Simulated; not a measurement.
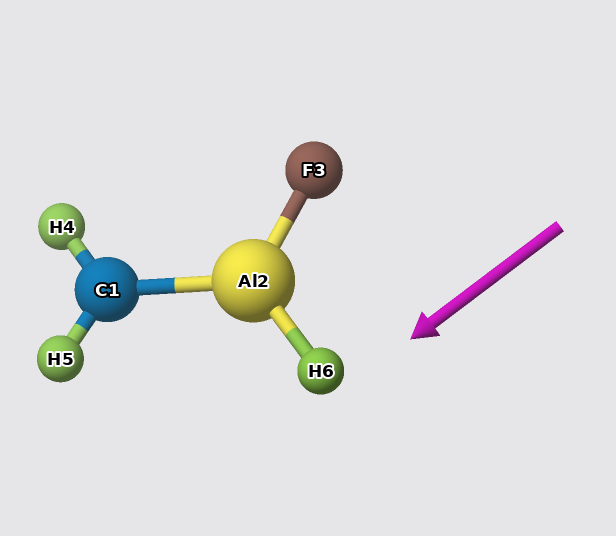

The arrow beside the molecule shows the direction of the dipole moment, from the negative to the positive end (its length means nothing). The species is neutral and a spin doublet. Computed geometry: PBE0-D4/def2-TZVP optimisation. No frequency run is at hand to confirm it as a minimum. Level of theory: UKS PBE0-D4/def2-TZVP.

Question: How large is the dipole moment?

Answer: 1.92 D; it points from the side of F3 to the side of H5 (the outermost atoms at the two ends).

The PBE0-D4/def2-TZVP run behind this (6 atoms in its input) took 14 s of wall time on 2 threads of Arm Neoverse V2. The host was shared, so the time is rough. The program was a development build.
